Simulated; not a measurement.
## Electronic structure of C2BO2 (SMILES O=B[C]=C=O) (doublet) in real space

Input

```
crystal:
  periodic: [false, false, false]
  atoms:
    - {symbol: C, position_ang: [0.000000, 0.000000, -1.362237]}
    - {symbol: C, position_ang: [0.000000, 0.000000, -0.077317]}
    - {symbol: B, position_ang: [0.000000, 0.000000, 1.379485]}
    - {symbol: O, position_ang: [0.000000, 0.000000, -2.533738]}
    - {symbol: O, position_ang: [0.000000, 0.000000, 2.593808]}
basis:
  gaussian: {orbitals: def2-TZVPD}
magnetization: {spin_polarized: true, initial_magnetization: 1}
output: {forces: true, orbitals: {seedname: orbitals}}
hamiltonian: {xc: pbe0}
```

Run with:

```sh
dft run input.yaml --threads 1 --pin off --max-ram 2610MiB --events-out events.jsonl --progress --plain --runs-dir runs
```

Geometry: B3LYP-D3(BJ)/def2-SVP.

The calculation used isolated molecule in a Gaussian basis; Kohn-Sham density functional theory, functional PBE0.

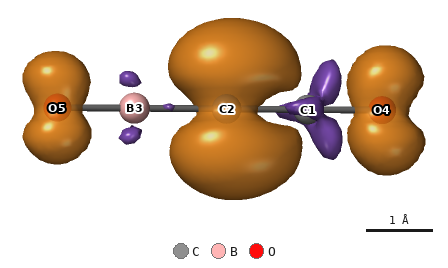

Figure 1. Isosurfaces of the spin density at +0.03 (orange) and −0.03 e/Å³ (purple), seen from one side.

> Where is the unpaired spin?

The unpaired spin (1 electron) lies mostly on C2 (about 0.5), O4 (about 0.2), O5 (about 0.1) and C1 (about 0.1), in electrons by Hirshfeld's partition.

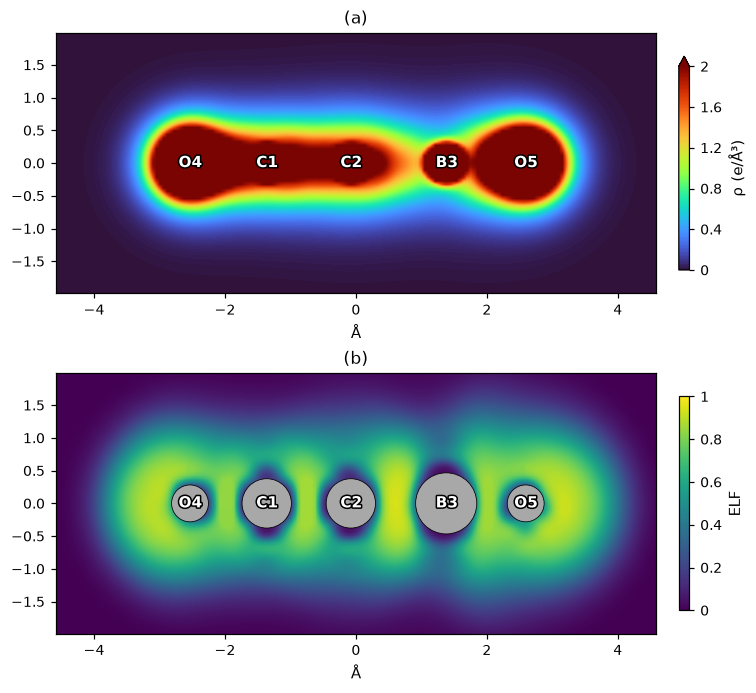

Figure 2. (a) electron density; (b) electron localisation function on a plane that holds the molecular axis. Grey discs cover the atomic cores in the ELF map.

> Describe what can be read from this map.

- Atoms in the plane: C, B and O.
- C–O (1.17 Å): the density is about 3.6 e/Å³ at the midpoint; the ELF peaks at about 0.85 between the atoms; a multiple bond.
- B–O (1.21 Å): ρ at the midpoint is about 3.1 e/Å³; the ELF peaks at about 0.85 between the atoms; a short, strongly polar bond.
- C–C (1.28 Å): ρ is about 2.5 e/Å³ halfway; the ELF peaks at about 0.85 between the atoms (a short, multiple covalent bond).
- C–B (1.46 Å): ρ is about 1.6 e/Å³ halfway; the ELF peaks at about 0.95 between the atoms; localised, covalent bonding.
- The ELF also peaks beside O5 and O4, away from the bonds: non-bonding electrons, paired or unpaired.

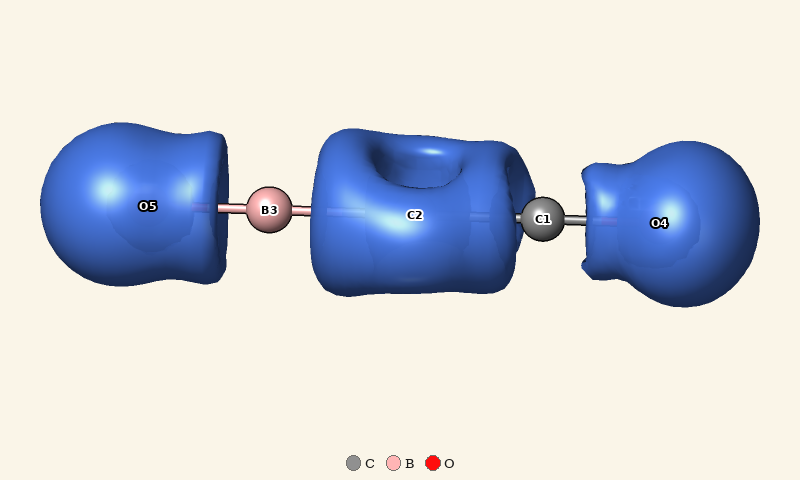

Figure 3. Isosurface of the ELF at 0.75 (blue), seen from one side. Core shells and regions of very low density are left out.

> Describe the localisation domains.

The ELF exceeds this value in one region on C in which the atom's valence shell and bonds are merged and two regions on O in which the atom's valence shell and bonds are merged.

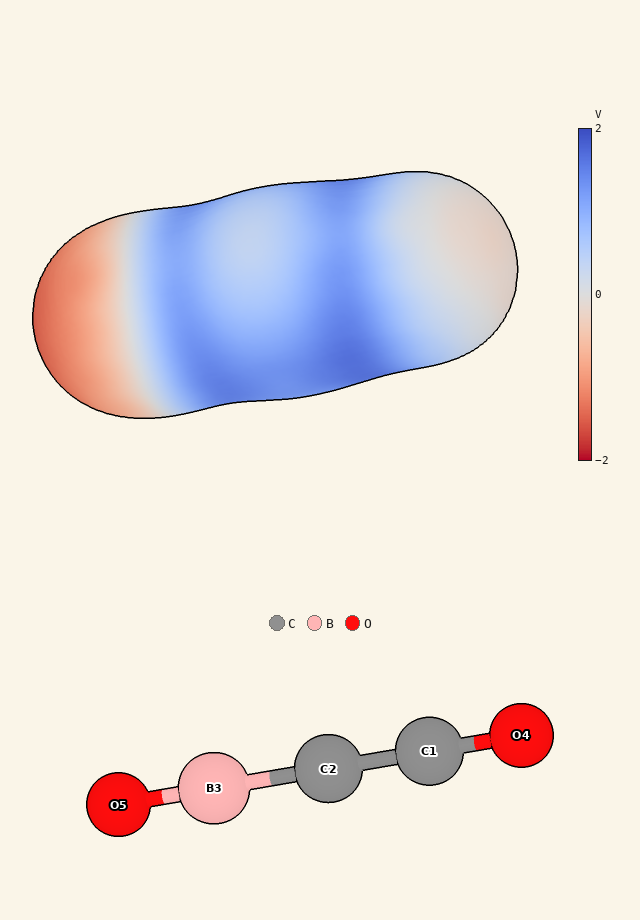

Figure 4. The molecular electrostatic potential painted on the density surface at 0.002 e/bohr³, seen at a tilt; red is negative and blue positive. The bare structure is drawn below in the same view.

> Which sites attract a positive test charge, and which a negative one?

A positive charge is drawn to the negative regions and a negative charge to the positive ones. The most negative region (about −1.5 V) lies over O5, the most positive (about +1.6 V) over C1. O5 is a likely acceptor of a hydrogen bond.

> How polar is the molecule by this calculation?

Its dipole moment is 2.30 D.

Time and hardware: the run behind this (5 atoms in its input) took 12 s (wall time) on one thread of Arm Neoverse V1. The host was shared, so the time is rough. The program was a development build.
